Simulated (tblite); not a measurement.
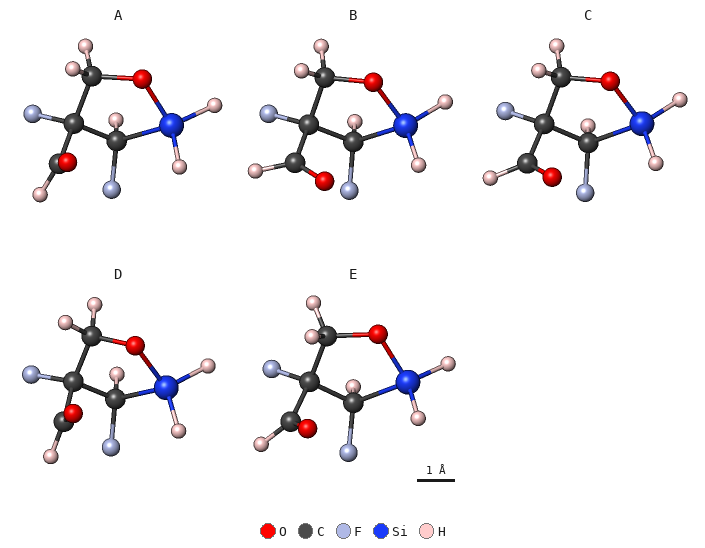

5 geometries from one relaxation of C4H6F2O2Si, in shuffled order. The picture is a ball-and-stick view, seen at a tilt.

Level of theory: tblite 0.8.0, GFN2-xTB geometry optimisation, gas phase. 

Question: Put them in the order of the run, from the start to the converged end.

Answer: D, A, E, C, B. They are steps 0, 20, 41, 65, 101, at +0.711 eV, +0.127 eV, +0.056 eV, +0.029 eV relative to the last. The largest move after the best rigid fit is that of an H atom, 1.16 Å. By element the largest moves are H 1.16 Å, O 0.97 Å, Si 0.15 Å, F 0.14 Å, C 0.11 Å. Some distances before and after: O–Si 1.723 → 1.641 Å, C–Si 1.869 → 1.930 Å, C–C 1.495 → 1.546 Å, C–O 1.230 → 1.196 Å. Among the angles between lasting bonds that change: C–O–Si 107.2° → 116.2°, C–C–H 120.0° → 114.2°, F–C–H 111.5° → 105.9°. Among other motions, torsion angles change about C–C by about 65°. After 101 geometry steps the energy has fallen by 0.711 eV. Cost: 1.3 s on 1 thread of Arm Neoverse N1 (shared host).
